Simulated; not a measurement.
**Cu3B2: a trial structure relaxed**

Where does this trial cell of Cu3B2 go when cell and atoms are let free?

Program: an electronic-structure code. Level of theory: DFT PBE, scalar-relativistic, plane waves, PAW. These are calculated values, not measurements.

**1. Starting point**

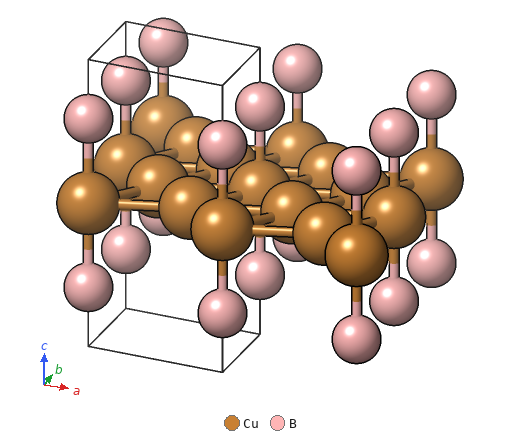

Start, viewed slightly off an axis; copper orange, boron pink. 2×2×1 cells are drawn. Atoms on the faces are drawn again on the opposite ones.

Structure file:

```
Cu B
1.0
     3.14944    0.00000    0.00000
    -1.57472    2.72749    0.00000
     0.00000    0.00000    5.12644
Cu B
3 2
Direct
  0.33333 0.66667 0.50000
  0.66667 0.33333 0.50000
  0.00000 0.00000 0.50000
  0.00000 0.00000 0.79355
  0.00000 0.00000 0.20645
```

Recipe of the guess: random cell by space group and Wyckoff sites (P6/mmm, No. 191). Its size is a rough estimate.

**2. The guess as it stands, on a coarse mesh**

Contents of input.yaml:

```yaml
crystal:
  lattice:
    - [3.1494365, 0.0, 0.0]
    - [-1.57471825, 2.72749202, 0.0]
    - [0.0, 0.0, 5.12644003]
  atoms:
    - { symbol: Cu, position: [0.33333333, 0.66666667, 0.5] }
    - { symbol: Cu, position: [0.66666667, 0.33333333, 0.5] }
    - { symbol: Cu, position: [0.0, 0.0, 0.5] }
    - { symbol: B, position: [0.0, 0.0, 0.79354931] }
    - { symbol: B, position: [0.0, 0.0, 0.20645069] }
basis:
  ecutwfc: 420
kpoints:
  mp_grid: { grid: [6, 6, 4] }
hamiltonian:
  xc: pbe
scf:
  occupations: { method: gaussian, width: 0.1 }
  lower_state_search: "off"
output:
  forces: true
  stress: true
  eigenvalues: true
```

On the command line:

```console
$ dft run input.yaml --threads 1 --pin off --max-ram 2560MiB --backend cpu --events-out ev --progress --plain --runs-dir out
```

What it wrote (excerpt; [...] marks lines left out):

```text
[...]
SCF converged after 9 iterations
Free energy (F): -20155.314277 eV
[...]
E sigma→0 (E₀):  -20155.310007 eV
Entropy (-TS):   -0.008539 eV (-1.708 meV/atom)
Fermi energy:    17.578266 eV
[...]
--- Forces (eV/Å), atoms counted from 1 ---
  atom   1  Cu    -0.00000000    -0.00000000     0.00000000
  atom   2  Cu     0.00000000     0.00000000    -0.00000000
  atom   3  Cu    -0.00000000     0.00000000     0.00000000
  atom   4  B      0.00000000     0.00000000    19.03096613
  atom   5  B     -0.00000000     0.00000000   -19.03096613
[...]
--- Stress (GPa, compression-positive) ---
      369.125391       0.000000       0.000000
        0.000000     369.125391      -0.000000
        0.000000      -0.000000     145.795731
  P = ⅓ Tr σ = 294.6822 GPa (2946.822 kbar)
--- Band table (eV; the first three rows and the last of 21) ---
[...]
```

Run time: 2.2 s. Hardware: 1 thread of Intel Xeon Platinum 8223CL at 3.00GHz (Skylake/Cascade Lake), shared host; peak memory 0.36 GiB.

From the probe: pressure 294.7 GPa, largest force 19.03 eV/Å, gap on this mesh none (metal). A guess like this is first relaxed loosely on the coarse mesh.

(Continued in part 2 of 3.)
